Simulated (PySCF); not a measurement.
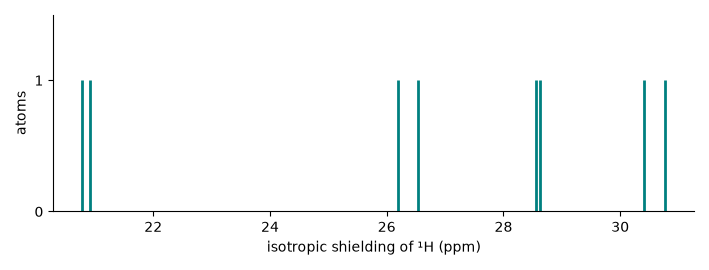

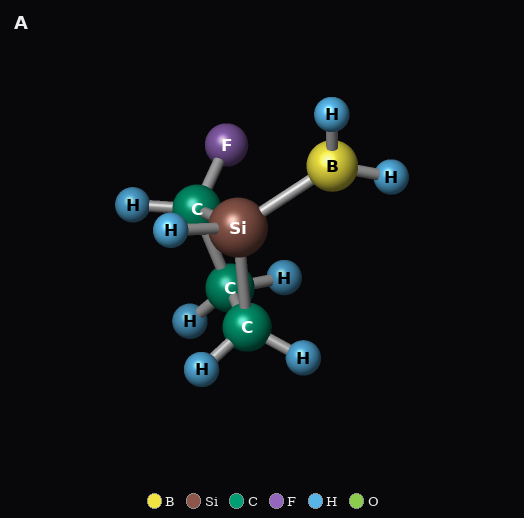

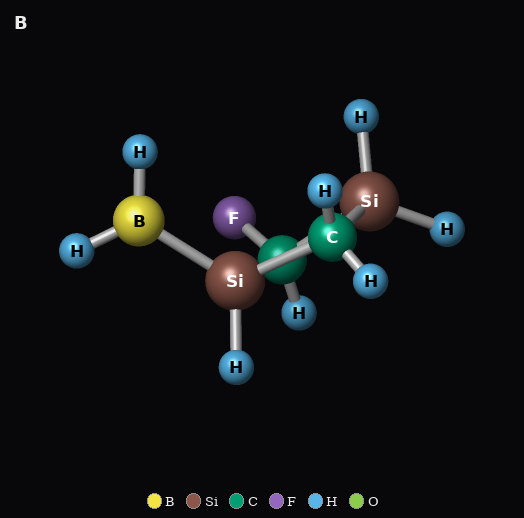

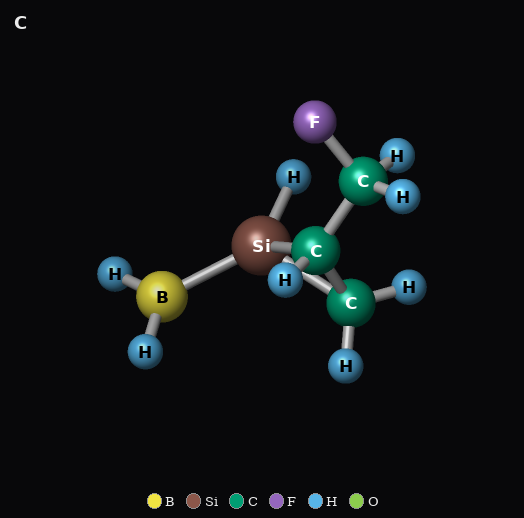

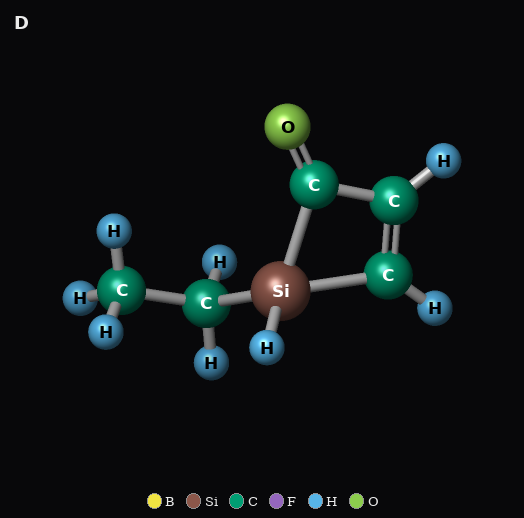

The sticks are computed shieldings of one of the molecules, for one fixed geometry (GFN2-xTB) with near-equal lines merged to their mean. Low shielding means a high chemical shift. Method: GIAO PBE0/pcSseg-1 NMR shielding, non-relativistic, gas phase (PySCF 2.14.0).

Which molecule gives this pattern?

Answer. A, `B[Si@@H]1CC[C@@H]1F`. Its 8 H atoms give lines at 20.78, 20.91, 26.19, 26.53, 28.56, 28.63, 30.41, 30.77 ppm.

The geometry is semi-empirical. Around B, Si such bond lengths and angles can be off by a tenth of an ångström or more and by several degrees, and values that hang on the shape move with them.

Timing: 4 timed runs behind this (PBE0/pcSseg-1 NMR shielding; inputs of 14 to 15 atoms) took 17 to 25 s of wall time each, on one thread of Arm Neoverse V2. The hosts were shared, so the times are rough.
